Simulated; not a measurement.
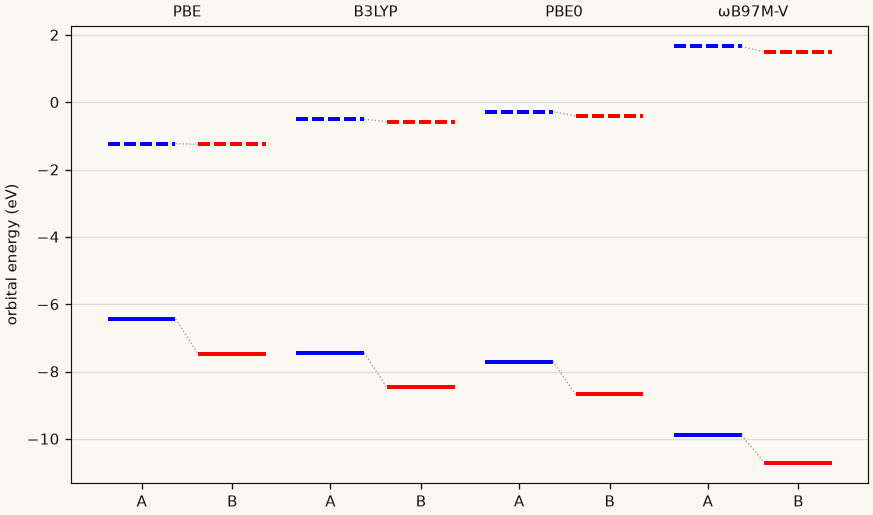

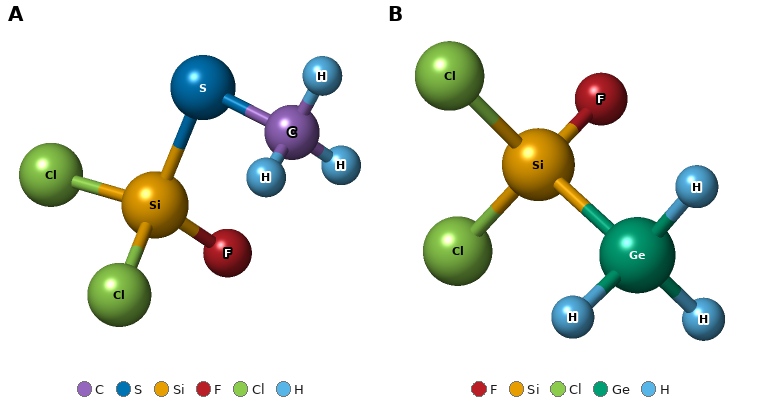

One change: A, CH₃Cl₂FSSi (SMILES CS[Si](F)(Cl)Cl), becomes B, GeSiH₃Cl₂F (SMILES F[Si](Cl)(Cl)[GeH3]). CH₃S (bound through S) on Si is replaced by GeH₃. HOMO (solid) and LUMO (dashed) computed in def2-TZVPP at PBE0-D4/def2-TZVP geometries, both minima by their frequencies, gas phase. Empty levels above zero depend strongly on the basis.

### What does the change do to HOMO and LUMO?

PBE: the HOMO falls by 1.04 eV, the LUMO falls by 0.02 eV, and the separation goes from 5.21 to 6.23 eV. B3LYP: the HOMO falls by 1.03 eV, the LUMO falls by 0.07 eV, and the separation goes from 6.94 to 7.90 eV. PBE0: the HOMO falls by 0.98 eV, the LUMO falls by 0.13 eV, and the separation goes from 7.42 to 8.28 eV. ωB97M-V: the HOMO falls by 0.81 eV, the LUMO falls by 0.17 eV, and the separation goes from 11.55 to 12.19 eV.

### Do the functionals agree on the effect?

They agree on the direction for both levels; the HOMO shift lies between −1.04 and −0.81 eV and the LUMO shift between −0.17 and −0.02 eV, while the separations themselves differ by up to 6.3 eV between functionals.

Note: one conformer of each flexible molecule.
